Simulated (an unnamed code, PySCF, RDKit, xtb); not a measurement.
# C3H9AlF2O: ranking a sample of isomers, part 2 of 3

Which of a sample of isomers of C3H9AlF2O is the most stable in the gas at 298.15 K, and what are its properties? The sample is small against all isomers, and the most stable one of this formula need not be in it.

xtb, the unnamed code and PySCF; isolated molecules.

## 7. Vibrations and thermal terms

The lowest few in one piece go on as finalists (c221a drops out). In this search the thermal terms come from GFN2-xTB at its own nearest minimum. The first, c858b:

The input, start.xyz:

```xyz
16
c858b
C      1.507107    -1.616067    -2.119467
C      1.868317    -0.357554    -1.384399
C      0.920923     1.541621    -0.290257
Al    -1.160908    -0.661297    -0.531239
F      2.792147    -0.610456    -0.406935
F      0.887931     2.381343    -1.357651
O      0.717987     0.210405    -0.739590
H      1.107634    -2.362988    -1.418806
H      0.757220    -1.407553    -2.894641
H      2.414846    -2.016705    -2.591950
H      2.285159     0.420267    -2.043586
H     -1.731169     0.519819     0.378911
H     -1.628705    -0.724442    -2.053977
H     -0.776076    -2.035084     0.179192
H      0.093165     1.763399     0.394301
H      1.906173     1.606856     0.194887
```

On the command line:

```sh
$ xtb start.xyz --gfn 2 --ohess tight
```

The log of the run, cut to the lines that bear on the results:

```text
[...]
         ::                     SUMMARY                     ::
         :::::::::::::::::::::::::::::::::::::::::::::::::::::
         :: total energy             -25.654131886806 Eh    ::
         :: gradient norm              0.000295018747 Eh/a0 ::
         :: HOMO-LUMO gap              6.285452756972 eV    ::
         ::.................................................::
         :: SCC energy               -25.818998945072 Eh    ::
         :: -> isotropic ES            0.073251799206 Eh    ::
         :: -> anisotropic ES          0.007835617567 Eh    ::
         :: -> anisotropic XC         -0.015313491156 Eh    ::
         :: -> dispersion             -0.010885002790 Eh    ::
         :: repulsion energy           0.164867058266 Eh    ::
         :: add. restraining           0.000000000000 Eh    ::
         :: total charge               0.000000000000 e     ::
         :::::::::::::::::::::::::::::::::::::::::::::::::::::
[...]
          | TOTAL ENERGY              -25.654131886806 Eh   |
          | TOTAL ENTHALPY            -25.532638538445 Eh   |
          | TOTAL FREE ENERGY         -25.577924084715 Eh   |
          | GRADIENT NORM               0.000294996869 Eh/α |
[...]
```

## 8. Thermal terms of the finalists

As xtb prints them, at 298.15 K, with its own treatment of low modes:

```
label                    SMILES     spin  lowest mode (cm⁻¹)  zero-point (kcal/mol)  G − E (kcal/mol)
c858b  C[C@H](F)[O+]([AlH3-])CF  singlet                  54                   69.5              47.8
c098c   C[O+](C)[AlH2-][CH](F)F  singlet                  43                   70.6              48.1
c484d      C[O+]([AlH3-])CC(F)F  singlet                  52                   69.3              47.4
c732d        FCC[O+]([AlH3-])CF  singlet                  63                   69.7              47.8
c400a    C[O+](CF)[AlH2-][CH2]F  singlet                  41                   70.4              47.9
```

## 9. Energies at the top level

Single points at CCSD(T)/def2-SVP + MP2/def2-TZVPP - MP2/def2-SVP on the refined geometries decide the order.

c858b, CCSD(T)/def2-SVP:

The input, input.yaml:

```yaml
basis:
  gaussian: {orbitals: def2-SVP}
crystal:
  periodic: [false, false, false]
  atoms:
    - {symbol: C, position_ang: [1.507107, -1.616067, -2.119467]}
    - {symbol: C, position_ang: [1.868317, -0.357554, -1.384399]}
    - {symbol: C, position_ang: [0.920923, 1.541621, -0.290257]}
    - {symbol: Al, position_ang: [-1.160908, -0.661297, -0.531239]}
    - {symbol: F, position_ang: [2.792147, -0.610456, -0.406935]}
    - {symbol: F, position_ang: [0.887931, 2.381343, -1.357651]}
    - {symbol: O, position_ang: [0.717987, 0.210405, -0.739590]}
    - {symbol: H, position_ang: [1.107634, -2.362988, -1.418806]}
    - {symbol: H, position_ang: [0.757220, -1.407553, -2.894641]}
    - {symbol: H, position_ang: [2.414846, -2.016705, -2.591950]}
    - {symbol: H, position_ang: [2.285159, 0.420267, -2.043586]}
    - {symbol: H, position_ang: [-1.731169, 0.519819, 0.378911]}
    - {symbol: H, position_ang: [-1.628705, -0.724442, -2.053977]}
    - {symbol: H, position_ang: [-0.776076, -2.035084, 0.179192]}
    - {symbol: H, position_ang: [0.093165, 1.763399, 0.394301]}
    - {symbol: H, position_ang: [1.906173, 1.606856, 0.194887]}
correlation: {method: ccsd_t, frozen_orbitals: {Al: 5, O: 1, H: 0, F: 1, C: 1}}
```

On the command line:

```sh
$ dft run input.yaml --threads 4 --pin off --max-ram 7830MiB --events-out events.jsonl --progress --plain --runs-dir runs
```

The log of the run, cut to the lines that bear on the results:

```text
Warning: RAYON_NUM_THREADS=4 ignored (pool sized by the plan → 4); use --threads N
Functional definition: HF
  name "HF"
[...]
1446 factors; integrals over basis functions are off by at most 1.4e-3 eV
[...]
mean field -17254.97157893 eV, -634.1085096859 hartree, gradient 2.1e-6 eV, S^2 0.000000; 0 other end points of the search recorded, 0 dependent functions left out
11 core orbitals not correlated: weight in the atoms' cores, before any rotation towards them, 1.000 or more for the frozen orbitals, at most 0.000 for the correlated occupied ones
reference -17254.97157893 eV, -634.1085096859 hartree; 22, 22 occupied and 114, 114 virtual orbitals, 1446 factors
second order -28.63043179 eV of doubles, -0.00000000 eV of singles
cycle   1  -29.55378578 eV  change   -9.2e-1 eV  update   1.2e-1
[...]
cycle   9  -30.47194244 eV  change   -1.1e-5 eV  update   1.2e-5
perturbative correction -0.70523765 eV, -0.0259170055 hartree
Total energy: -17286.14875902 eV, -635.2542499214 hartree
```

Wall time 38 s (4 threads of Arm Neoverse V1, shared host); peak memory 1.4 GiB.

## 10. c858b at MP2/def2-TZVPP

The input, input.yaml:

```yaml
basis:
  gaussian:
    orbitals: def2-TZVPP
crystal:
  periodic: [false, false, false]
  atoms:
    - symbol: C
      position_ang: [1.507107, -1.616067, -2.119467]
    - symbol: C
      position_ang: [1.868317, -0.357554, -1.384399]
    - symbol: C
      position_ang: [0.920923, 1.541621, -0.290257]
    - symbol: Al
      position_ang: [-1.160908, -0.661297, -0.531239]
    - symbol: F
      position_ang: [2.792147, -0.610456, -0.406935]
    - symbol: F
      position_ang: [0.887931, 2.381343, -1.357651]
    - symbol: O
      position_ang: [0.717987, 0.210405, -0.739590]
    - symbol: H
      position_ang: [1.107634, -2.362988, -1.418806]
    - symbol: H
      position_ang: [0.757220, -1.407553, -2.894641]
    - symbol: H
      position_ang: [2.414846, -2.016705, -2.591950]
    - symbol: H
      position_ang: [2.285159, 0.420267, -2.043586]
    - symbol: H
      position_ang: [-1.731169, 0.519819, 0.378911]
    - symbol: H
      position_ang: [-1.628705, -0.724442, -2.053977]
    - symbol: H
      position_ang: [-0.776076, -2.035084, 0.179192]
    - symbol: H
      position_ang: [0.093165, 1.763399, 0.394301]
    - symbol: H
      position_ang: [1.906173, 1.606856, 0.194887]
correlation:
  method: mp2
  frozen_orbitals: {Al: 5, O: 1, H: 0, F: 1, C: 1}
```

On the command line:

```sh
$ dft run input.yaml --threads 4 --pin off --max-ram 7830MiB --events-out events.jsonl --progress --plain --runs-dir runs
```

The log of the run, cut to the lines that bear on the results:

```text
Warning: RAYON_NUM_THREADS=4 ignored (pool sized by the plan → 4); use --threads N
[... 2 set-up lines as earlier in the session ...]
[...]
2131 factors; integrals over basis functions are off by at most 1.4e-3 eV
[...]
mean field -17270.03889095 eV, -634.6622231895 hartree, gradient 7.5e-7 eV, S^2 0.000000; 0 other end points of the search recorded, 0 dependent functions left out
11 core orbitals not correlated: weight in the atoms' cores, before any rotation towards them, 1.000 or more for the frozen orbitals, at most 0.000 for the correlated occupied ones
reference -17270.03889095 eV, -634.6622231895 hartree; 22, 22 occupied and 321, 321 virtual orbitals, 2131 factors
second order -36.69639826 eV of doubles, -0.00000000 eV of singles
Total energy: -17306.73528920 eV, -636.0107909517 hartree
```

It took 9.9 s on 4 threads of Arm Neoverse V1, shared host; peak memory 1.3 GiB.

## 11. c098c at CCSD(T)/def2-SVP

The input, input.yaml:

```yaml
crystal:
  periodic: [false, false, false]
  atoms:
    - {symbol: C, position_ang: [-0.735213, -0.735187, -1.310381]}
    - {symbol: C, position_ang: [1.082278, -0.604721, -2.887876]}
    - {symbol: C, position_ang: [2.256554, -0.023150, 0.359468]}
    - {symbol: Al, position_ang: [1.802155, -1.878499, -0.321184]}
    - {symbol: F, position_ang: [1.075787, 0.610759, 0.751285]}
    - {symbol: F, position_ang: [2.750257, 0.734321, -0.704670]}
    - {symbol: O, position_ang: [0.549492, -1.239052, -1.713054]}
    - {symbol: H, position_ang: [-1.442538, -0.851116, -2.145500]}
    - {symbol: H, position_ang: [-0.645707, 0.318221, -1.008865]}
    - {symbol: H, position_ang: [-1.060473, -1.338517, -0.454762]}
    - {symbol: H, position_ang: [2.020684, -1.117463, -3.129441]}
    - {symbol: H, position_ang: [0.364276, -0.721186, -3.713774]}
    - {symbol: H, position_ang: [1.281753, 0.456518, -2.681489]}
    - {symbol: H, position_ang: [0.830346, -2.722867, 0.615053]}
    - {symbol: H, position_ang: [2.930450, -2.571115, -1.204980]}
    - {symbol: H, position_ang: [2.969235, 0.130415, 1.192034]}
basis:
  gaussian:
    orbitals: def2-SVP
total_charge: 0
correlation:
  method: ccsd_t
  frozen_orbitals: {Al: 5, O: 1, H: 0, F: 1, C: 1}
```

On the command line:

```sh
$ dft run input.yaml --threads 4 --pin off --max-ram 7830MiB --events-out events.jsonl --progress --plain --runs-dir runs
```

The log of the run, cut to the lines that bear on the results:

```text
Warning: RAYON_NUM_THREADS=4 ignored (pool sized by the plan → 4); use --threads N
[... 2 set-up lines as earlier in the session ...]
[...]
1448 factors; integrals over basis functions are off by at most 1.2e-3 eV
[...]
mean field -17254.80411123 eV, -634.1023553613 hartree, gradient 1.4e-6 eV, S^2 0.000000; 0 other end points of the search recorded, 0 dependent functions left out
11 core orbitals not correlated: weight in the atoms' cores, before any rotation towards them, 1.000 or more for the frozen orbitals, at most 0.000 for the correlated occupied ones
reference -17254.80411123 eV, -634.1023553613 hartree; 22, 22 occupied and 114, 114 virtual orbitals, 1448 factors
second order -28.61801557 eV of doubles, -0.00000000 eV of singles
cycle   1  -29.56302008 eV  change   -9.5e-1 eV  update   1.2e-1
[...]
cycle   9  -30.48599120 eV  change   -1.9e-5 eV  update   2.5e-5
perturbative correction -0.69094122 eV, -0.0253916216 hartree
Total energy: -17285.98104365 eV, -635.2480864954 hartree
```

It took 37 s on 4 threads of Arm Neoverse V1, shared host; peak memory 1.4 GiB.

## 12. Free energies and the winner

Energies in kcal/mol from c858b; G adds the thermal terms to the CCSD(T)/def2-SVP + MP2/def2-TZVPP - MP2/def2-SVP energy. The columns left of the relaxed level are at the tight-binding geometries.

```
label                    SMILES     spin  GFN2-xTB  HF/STO-3G  r2SCAN-D4/def2-SVP  B3LYP-D3(BJ)/def2-SVP  HF/def2-SVP  MP2/def2-SVP  CCSD(T)/def2-SVP + MP2/def2-TZVPP - MP2/def2-SVP    G  share at equilibrium     T1
c858b  C[C@H](F)[O+]([AlH3-])CF  singlet       0.0        0.0                 0.0                    0.0          0.0           0.0                                               0.0  0.0                97.9 %  0.011
c098c   C[O+](C)[AlH2-][CH](F)F  singlet      15.9        0.9                12.4                    1.8          3.9           4.1                                               2.0  2.3                 2.0 %  0.011
c484d      C[O+]([AlH3-])CC(F)F  singlet       6.3        4.7                 5.8                    4.2          3.2           5.0                                               5.3  4.9               < 0.1 %  0.011
c400a    C[O+](CF)[AlH2-][CH2]F  singlet      21.7       -3.6                13.0                    7.4          7.6           9.4                                               6.8  6.8               < 0.1 %  0.011
c732d        FCC[O+]([AlH3-])CF  singlet       4.9        8.0                 9.9                    7.4          6.1           8.3                                               7.6  7.5               < 0.1 %  0.011
```

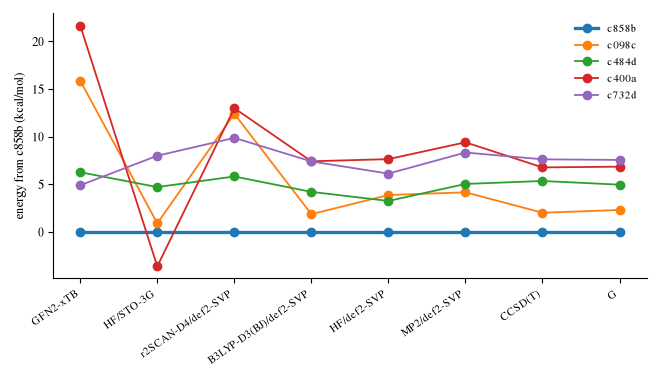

The finalists at each level, measured from c858b.

Lowest found: c858b, `C[C@H](F)[O+]([AlH3-])CF`, a singlet. Bond lengths: C1–C2 1.502 Å, C2–F5 1.369 Å, C3–F6 1.359 Å, C2–O7 1.436 Å, C3–O7 1.420 Å, Al4–O7 2.082 Å, C1–H8 1.099 Å, C1–H9 1.099 Å, C1–H10 1.099 Å, C2–H11 1.101 Å, Al4–H12 1.596 Å, Al4–H13 1.594 Å, Al4–H14 1.594 Å, C3–H15 1.097 Å, C3–H16 1.100 Å. Some angles: C1–C2–F5 110.9°, C1–C2–O7 111.0°, F5–C2–O7 107.0°, F6–C3–O7 109.1°, C2–O7–C3 113.5°, C2–O7–Al4 127.0°, C3–O7–Al4 119.3°, C1–C2–H11 112.9°, F5–C2–H11 107.6°, O7–C2–H11 107.0°.

```xyz
16

C     1.5071   -1.6161   -2.1195
C     1.8683   -0.3576   -1.3844
C     0.9209    1.5416   -0.2903
Al   -1.1609   -0.6613   -0.5312
F     2.7921   -0.6105   -0.4069
F     0.8879    2.3813   -1.3577
O     0.7180    0.2104   -0.7396
H     1.1076   -2.3630   -1.4188
H     0.7572   -1.4076   -2.8946
H     2.4148   -2.0167   -2.5920
H     2.2852    0.4203   -2.0436
H    -1.7312    0.5198    0.3789
H    -1.6287   -0.7244   -2.0540
H    -0.7761   -2.0351    0.1792
H     0.0932    1.7634    0.3943
H     1.9062    1.6069    0.1949
```

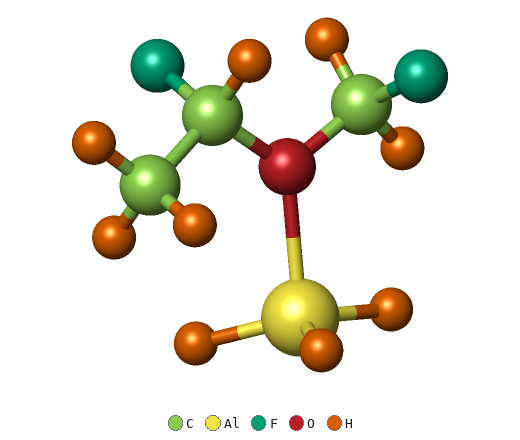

The lowest structure found, seen from a chosen angle (carbon green, aluminium yellow, fluorine teal, oxygen red, hydrogen orange).

## 13. Density, orbitals and dipole (PBE0/def2-SVPD)

The input, input.yaml:

```yaml
crystal:
  periodic: [false, false, false]
  atoms:
    - symbol: C
      position_ang: [1.507107, -1.616067, -2.119467]
    - symbol: C
      position_ang: [1.868317, -0.357554, -1.384399]
    - symbol: C
      position_ang: [0.920923, 1.541621, -0.290257]
    - symbol: Al
      position_ang: [-1.160908, -0.661297, -0.531239]
    - symbol: F
      position_ang: [2.792147, -0.610456, -0.406935]
    - symbol: F
      position_ang: [0.887931, 2.381343, -1.357651]
    - symbol: O
      position_ang: [0.717987, 0.210405, -0.739590]
    - symbol: H
      position_ang: [1.107634, -2.362988, -1.418806]
    - symbol: H
      position_ang: [0.757220, -1.407553, -2.894641]
    - symbol: H
      position_ang: [2.414846, -2.016705, -2.591950]
    - symbol: H
      position_ang: [2.285159, 0.420267, -2.043586]
    - symbol: H
      position_ang: [-1.731169, 0.519819, 0.378911]
    - symbol: H
      position_ang: [-1.628705, -0.724442, -2.053977]
    - symbol: H
      position_ang: [-0.776076, -2.035084, 0.179192]
    - symbol: H
      position_ang: [0.093165, 1.763399, 0.394301]
    - symbol: H
      position_ang: [1.906173, 1.606856, 0.194887]
basis:
  gaussian:
    orbitals: def2-SVPD
hamiltonian:
  xc: {name: PBE0}
output:
  forces: true
  orbitals: {seedname: orbitals}
```

On the command line:

```sh
$ dft run input.yaml --threads 4 --pin off --max-ram 7830MiB --events-out events.jsonl --progress --plain --runs-dir runs
```

The log of the run, cut to the lines that bear on the results:

```text
Warning: RAYON_NUM_THREADS=4 ignored (pool sized by the plan → 4); use --threads N
Functional definition: PBE0
  name "PBE0"
[...]
1883 factors; their error is unknown
[...]
mean field -17311.33466538 eV, -636.1798149088 hartree, gradient 2.6e-5 eV, S^2 0.000000; 0 other end points of the search recorded, 0 dependent functions left out
[...]
reference -17311.33471053 eV, -636.1798165679 hartree; 33, 33 occupied and 192, 192 virtual orbitals, 1883 factors
[...]
Atom 11 at    -1.731169     0.519819     0.378911 Å, force    -0.011507     0.051253     0.036947 eV/Å
Atom 12 at    -1.628705    -0.724442    -2.053977 Å, force    -0.010249    -0.002597    -0.057857 eV/Å
Atom 13 at    -0.776076    -2.035084     0.179192 Å, force     0.021992    -0.047259     0.028632 eV/Å
Atom 14 at     0.093165     1.763399     0.394301 Å, force     0.023105     0.040910    -0.088336 eV/Å
Atom 15 at     1.906173     1.606856     0.194887 Å, force    -0.053934     0.071632    -0.069930 eV/Å
Dipole moment:     0.663479     0.163452    -0.171126 e Å
```

It took 6.9 s on 4 threads of Arm Neoverse V1, shared host; peak memory 0.79 GiB.

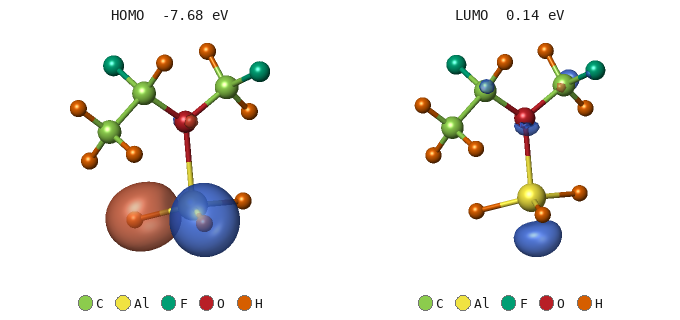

Frontier orbitals of this run, surfaces at ±0.2 Å^-3/2.

[end of part 2 of 3]
